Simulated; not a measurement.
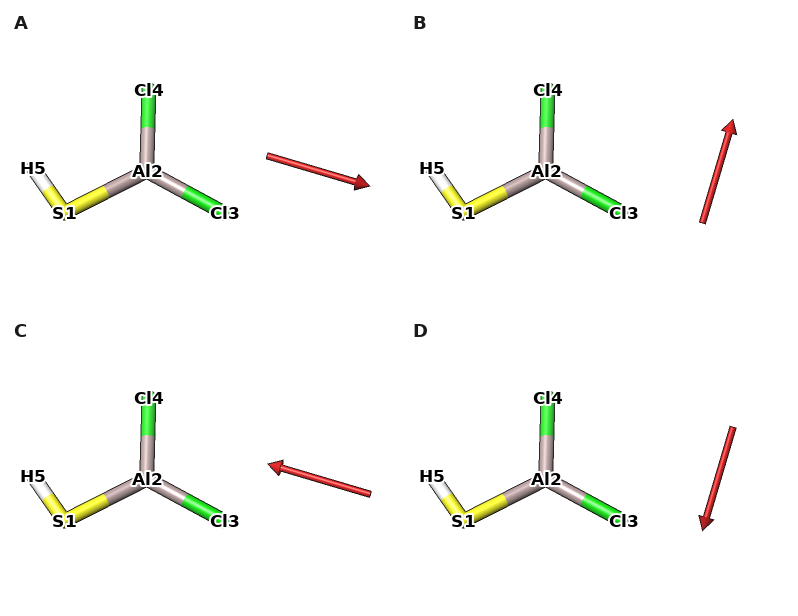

The same molecule four times, each with an arrow. Computed geometry: PBE0-D4/def2-TZVP optimisation. No frequency run is at hand to confirm it as a minimum. Properties computed with RKS PBE0-D4/def2-TZVP.

Question: Which arrow points along the dipole moment, from the negative to the positive end?

Answer: C. The dipole moment is 1.06 D; it points from the side of Cl3 to the side of H5 (the outermost atoms at the two ends).

Run time: the PBE0-D4/def2-TZVP relaxation behind this (5 atoms in its input) took 18 s of wall time on 4 threads of Arm Neoverse N1. The host was shared, so the time is rough. The program was a development build.
